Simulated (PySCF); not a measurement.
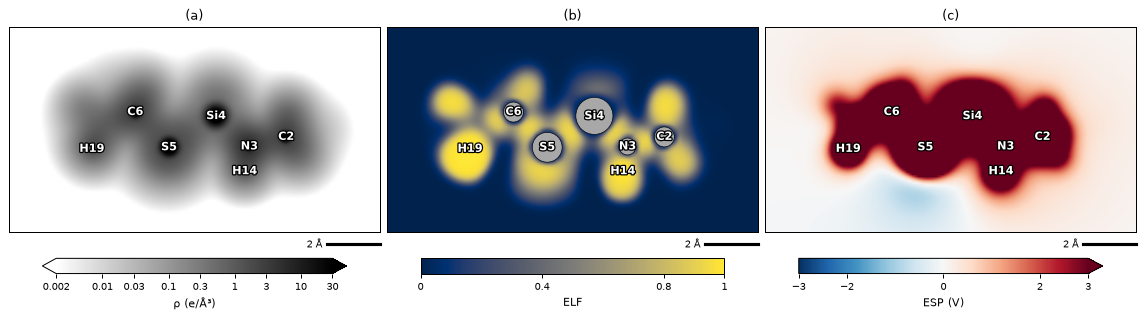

*C5H15NSSi (SMILES CCN[SiH2]SC(C)C). (a) electron density; (b) electron localisation function; (c) electrostatic potential on the plane of atoms Si4, S5 and C6. Grey discs cover the atomic cores in the ELF map.*

Geometry: GFN2-xTB.

These are results of PBE0/pcSseg-1, SCF density, gas phase, non-relativistic in PySCF, not measurements.

```
atom    x (Å)    y (Å)    z (Å)
   C  -4.0054   0.6688   0.0211
   C  -3.2676  -0.6083   0.4128
   N  -1.9234  -0.3687   0.8706
  Si  -0.6051  -0.2493  -0.2012
   S   1.0291   0.2644   1.0756
   C   2.4121   0.2376  -0.1398
   C   3.5093   1.1629   0.3618
   C   2.9149  -1.1843  -0.3200
   H  -3.4573   1.1893  -0.7603
   H  -4.0984   1.3302   0.8799
   H  -5.0008   0.4319  -0.3455
   H  -3.2031  -1.2731  -0.4501
   H  -3.8259  -1.1249   1.2011
   H  -1.8954   0.1588   1.7305
   H  -0.6488   0.7735  -1.2571
   H  -0.4125  -1.5604  -0.8218
   H   2.0053   0.6176  -1.0801
   H   3.1249   2.1710   0.4936
   H   3.8806   0.8103   1.3210
   H   4.3338   1.1892  -0.3485
   H   3.7490  -1.2002  -1.0202
   H   2.1273  -1.8293  -0.7026
   H   3.2526  -1.5799   0.6354
```

**Describe what can be read from this map.**

The section cuts through C, N, Si, S and H sites.
C–N (1.44 Å): the density is about 1.9 e/Å³ at the midpoint; the ELF peaks at about 0.90 between the atoms (localised, covalent bonding).
Si–N (1.70 Å): ρ at the midpoint is about 1.1 e/Å³; the ELF peaks at about 0.90 between the atoms (a polar covalent bond).
C–S (1.84 Å): the density is about 1.2 e/Å³ at the midpoint; the ELF peaks at about 0.90 between the atoms: a shared electron pair.
Si–S (2.14 Å): ρ is about 0.86 e/Å³ halfway; the ELF peaks at about 0.95 between the atoms: a shared electron pair.
N–H (1.01 Å): ρ is about 2.8 e/Å³ halfway; the ELF climbs to about 1 towards the hydrogen, as it does in any bond to H (a covalent bond by its length).
The ELF also peaks beside S5, away from the bonds: lone-pair regions.
Outside the dense part of the molecule the potential is most negative (−0.9 V) near S5.

The PBE0/pcSseg-1 NMR shielding run behind this (23 atoms in its input) needed 68 s (wall time) on one thread of Arm Neoverse V1, with a peak memory of 1 GiB. The host was shared, so the time is rough.
